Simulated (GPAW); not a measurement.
**1 ML Cr on Ir(001), 1 substrate layers: exchange couplings by hand from total energies**

Can a spin model with one coupling foretell the energy of a further order of 1 ML Cr on Ir(001), 1 substrate layers?

Calculated with GPAW 26.7.0; revPBE; plane waves with GPAW's PAW setups, scalar-relativistic.

### Step 1. The structure

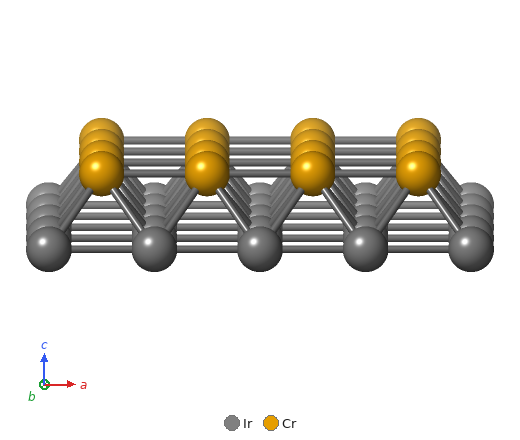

Start, viewed nearly edge on; iridium grey, chromium orange. 4×4×1 cells are drawn. Some periodic images of atoms are drawn too.

The cell holds 2 atoms: 1 Ir and 1 Cr. Cell: a = 2.709 Å, b = 2.709 Å, c = 15.809 Å, α = 90.0°, β = 90.0°, γ = 90.0°. pseudomorphic film on the substrate's lattice, hard-sphere layer spacings, unrelaxed, 14 A of vacuum. Vacuum lies along c.

### Step 2. The parallel order

All energies count from this run.

Contents of order1.py:

```python
import json
import numpy as np
from ase import Atoms
from ase.parallel import paropen, parprint
from gpaw import GPAW

atoms = Atoms(['Ir', 'Cr'],
    cell=[[2.709068, 0.0, 0.0],
         [0.0, 2.709068, 0.0],
         [0.0, 0.0, 15.808658]],
    scaled_positions=[[0.0, 0.0, 0.442795],
         [0.5, 0.5, 0.557205]],
    pbc=True,
    magmoms=[0.0, 2.5])
atoms.calc = GPAW(mode={'name': 'pw', 'ecut': 550},
    xc='revPBE',
    kpts={'size': (10, 10, 1), 'gamma': True},
    occupations={'name': 'fermi-dirac', 'width': 0.1},
    convergence={'density': 1e-05, 'energy': 1e-05},
    maxiter=200,
    symmetry={'tolerance': 1e-4},
    txt='order1.txt')
e = atoms.get_potential_energy(force_consistent=True)
res = {'free_energy': e, 'energy_sigma0': atoms.get_potential_energy(), 'fermi_energy': atoms.calc.get_fermi_level()}
res['moments'] = atoms.get_magnetic_moments().tolist()
res['total'] = atoms.get_magnetic_moment()
parprint('site moments (muB):', np.round(res['moments'], 3))
parprint(f"total moment: {res['total']:.3f} muB")
parprint(f'free energy: {e:.6f} eV')
atoms.calc.write('order1.gpw')
n = atoms.calc.get_pseudo_density()
up, down = (atoms.calc.get_pseudo_density(spin=i) for i in (0, 1))
np.savez('grids.npz', density=n, spin=up - down)
with paropen('results.json', 'w') as f:
    json.dump(res, f)
```

Started as:

```sh
$ OMP_NUM_THREADS=1 python3 order1.py > order1.log
```

The log of the run:

```text
site moments (muB): [-0.091  3.14 ]
total moment: 3.848 muB
free energy: -15.728986 eV

--- order1.txt ---
Input parameters:
  mode=PW(ecut=550),
  convergence={'density': 1e-05, 'energy': 1e-05},
  kpts=MonkhorstPack(size=(10, 10, 1), gamma=True),
  maxiter=200,
  occupations=Occupations(name='fermi-dirac', width=0.1),
  symmetry=Symmetry(tolerance=0.0001),
  xc=XC(name='revPBE')

Diagonalizing LCAO Hamiltonian
[...]
|          5 |        -5.494 |     1.000 |        -4.793 |     1.000 |
|          6 |        -3.161 |     1.000 |        -1.261 |     1.000 |
[...]
|         15 |         0.804 |     0.000 |         2.813 |     0.000 |
|         16 |         3.548 |     0.000 |         3.949 |     0.000 |
|         17 |         4.151 |     0.000 |         4.392 |     0.000 |
|         18 |         5.878 |     0.000 |         6.192 |     0.000 |

No gap
No difference between direct/indirect transitions


[key lines of the parts left out:]
Free energy:     -15.728986
Converged in 22 steps
dipole moment: (-9.790765, -9.790765, 0.071314)  # |e|*Ang
Fermi level: -0.376
```

Wall time 29 s (1 MPI rank of AMD EPYC 9B45 (Zen 5), shared host); peak memory 0.24 GiB.

Spin moment in the augmentation sphere by atom:

```csv
atom,spin moment in the augmentation sphere (μB)
Ir1,-0.09
Cr2,3.14
```

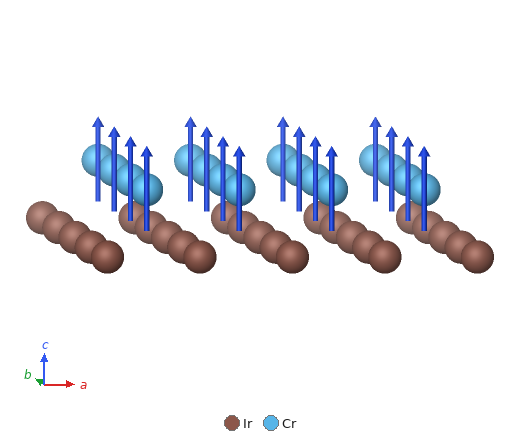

Spin moment in the augmentation sphere as arrows, the longest 3.14 μB. Up and down stand for the sign. Arrows give size and sign along the axis of quantisation, drawn up and down the page. 4×4×1 cells are drawn. Some periodic images of atoms are drawn too.

Numbers from this step:

| Item | Value |
| --- | --- |
| magnetization | 3.848 μB |
| final state | ferromagnetic |

After 22 cycles the largest moment stands at 3.14 μB.

### Step 3. The orders used for the fit

The other orders were run with the same settings, on meshes that hold the same points. Free energies (smearing 0.1 eV, its entropy term included) are divided by the number of Cr atoms; q is in fractions of the reciprocal vectors of the first run's cell.

```csv
order,atoms,mesh,free energy (eV),eV per Cr,largest moment (μB)
F +,2,10×10×1,-15.7290,-15.7290,3.14
"AF q=(1/2,1/2,0) +-",4,5×10×1,-31.6950,-15.8475,2.81
```

### Step 4. Counting neighbours

With E = −Σ J e_i·e_j over ordered pairs of unit vectors, turning a neighbour from parallel to opposed costs 2J a Cr atom. So an order lies 2 Σ n J over the parallel one, n being the opposed neighbours in each shell.

```csv
shell,distance (Å),neighbours,"opposed in AF q=(1/2,1/2,0) +-","opposed in AF q=(0,1/2,0) +-"
J1,2.71,4,4,2
J2,3.83,4,0,4
```

Only J1 is kept.

### Step 5. Solving

```
2 × 4 × J1 = -118.54 meV    (AF q=(1/2,1/2,0) +-)
J1 = -14.82 meV
```

### Step 6. The test

The couplings now give the orders that were left out:

```
2 × 2 × (-14.82) = -59.28 meV    (AF q=(0,1/2,0) +-)
```

The runs themselves:

```csv
order,atoms,mesh,free energy (eV),eV per Cr,largest moment (μB),over the parallel order (meV),foretold (meV)
"AF q=(0,1/2,0) +-",4,10×5×1,-31.7579,-15.8789,2.97,-149.96,-59.28
```

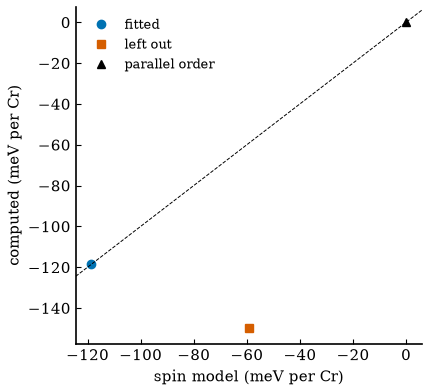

Computed energies of the orders against the model; the dashed line marks agreement.

### Step 7. One more shell

The miss asks for the next shell, which takes one more order into the fit and leaves none for a test.

```
2 × 4 × J1 = -118.54 meV    (AF q=(1/2,1/2,0) +-)
2 × 2 × J1 + 2 × 4 × J2 = -149.96 meV    (AF q=(0,1/2,0) +-)
J1 = -14.82 meV
J2 = -11.34 meV
```

### Step 8. What came out

| Quantity | Value |
| --- | --- |
| J1 (Cr–Cr at 2.71 Å) | -14.8 meV |
| largest miss on the orders left out | 91 meV |
| J1 with 2 shells | -14.8 meV |
| J2 with 2 shells | -11.3 meV |

What this shows: The model misses the order left out by 91 meV, 60 % of the span of the orders, so it fails: these couplings alone don't describe the crystal. With the next shell added the couplings are J1 = -14.82 and J2 = -11.34 meV, untested. The first dropped shell that the test feels is J2 at 3.83 Å. The site moments spread by 11 % over the orders, so moments are not rigid and part of the miss lies outside a spin model. In a metal couplings reach far, and the mesh was not tested. The couplings are effective ones: further shells with opposed neighbours are folded into them or show in the miss. No mean-field temperature is given: it needs a model that holds, an unfrustrated order and couplings in all three dimensions.

[Logs and program files are shortened in this print: banners, set-up blocks, solver, clock and traceback lines can be left out without a mark of their own.]

[Logs are printed without paths, hosts, clocks, repeated set-up lines and the standing remarks that a program may print on its own settings, such as how far it seeks lower states.]

[Hosts, paths, dates, database ids (printed as entryN), source tags and the programs' standing remarks are cut or masked in the printed files.]

[Where a cell is said to come from a database of computed structures, the database is the Materials Project.]
